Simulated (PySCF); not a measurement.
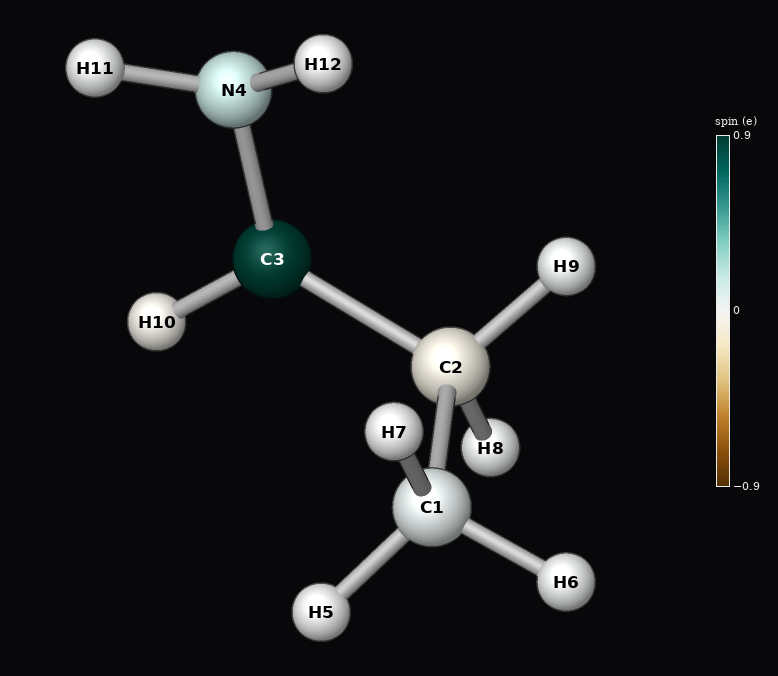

Atoms are coloured by their Mulliken spin populations. The species is neutral and a spin doublet. The computed structure is the end point of a GFN2-xTB optimisation. No frequency run is at hand to confirm it as a minimum. Method: UKS B3LYP, pcH-1 on C H N, non-relativistic (PySCF 2.14.0).

> Which atom carries the largest spin population?

C3 (0.87 e).

> Which atom has the lowest spin population?

C2 (−0.06 e); a negative value comes from spin polarisation.

Give the Mulliken spin populations atom by atom.

```json
{"atom": "C1", "value (e)": "0.04"}
{"atom": "C2", "value (e)": "−0.06"}
{"atom": "C3", "value (e)": "0.87"}
{"atom": "N4", "value (e)": "0.15"}
{"atom": "H5", "value (e)": "0.00"}
{"atom": "H6", "value (e)": "0.01"}
{"atom": "H7", "value (e)": "−0.01"}
{"atom": "H8", "value (e)": "0.01"}
{"atom": "H9", "value (e)": "0.02"}
{"atom": "H10", "value (e)": "−0.04"}
{"atom": "H11", "value (e)": "0.01"}
{"atom": "H12", "value (e)": "0.00"}
```

Mulliken values depend strongly on the basis set.

Run time: the PySCF run behind this (12 atoms in its input) took 16 s (wall time) on one thread (processor not recorded).
